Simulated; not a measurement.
```
atom    x (Å)    y (Å)    z (Å)
   C  -2.7067  -2.7579   1.5462
  Al  -1.1661  -2.1095   0.4919
   F  -1.6683  -0.5990  -0.3168
  Ga   0.4792  -0.7149  -1.1035
   H  -3.5748  -2.9270   0.8827
   H  -3.0097  -1.9916   2.2833
   H  -2.5060  -3.6946   2.0910
```

Geometry: B3LYP-D3(BJ)/def2-SVP.

These are results of an electronic-structure code, isolated molecule in a Gaussian basis; Kohn-Sham density functional theory, functional PBE0, not measurements.

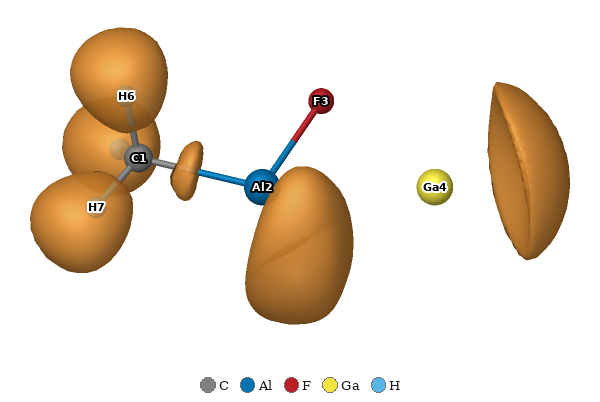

CH₃AlFGa. Isosurface of the ELF at 0.9 (orange), seen at a tilt. Only the valence region is drawn (cores and ρ < 0.01 e/Å³ removed).

> Where are the electrons localised?

The surface consists of one region between bonded Al–C atoms (shared pairs), three regions around hydrogen nuclei, one lobe on Al, pointing away from the bonds (lone pairs) and one lobe on Ga, pointing away from the bonds (lone pairs).

Values along some short contacts:
Ga4···F3 (2.29 Å): the ELF is about 0.10 at the midpoint. Al–F (1.79 Å): the ELF peaks at about 0.85 in the valence shell of F, 0.6 Å from its nucleus, and is about 0.35 at the midpoint.

The run behind this (7 atoms in its input) took 6.9 s of wall time on 2 threads of Arm Neoverse V1. Launch command: `dft run input.yaml --threads 2 --pin off --max-ram 4350MiB --events-out events.jsonl --progress --plain --runs-dir runs`. The host was shared, so the time is rough. The program was a development build.
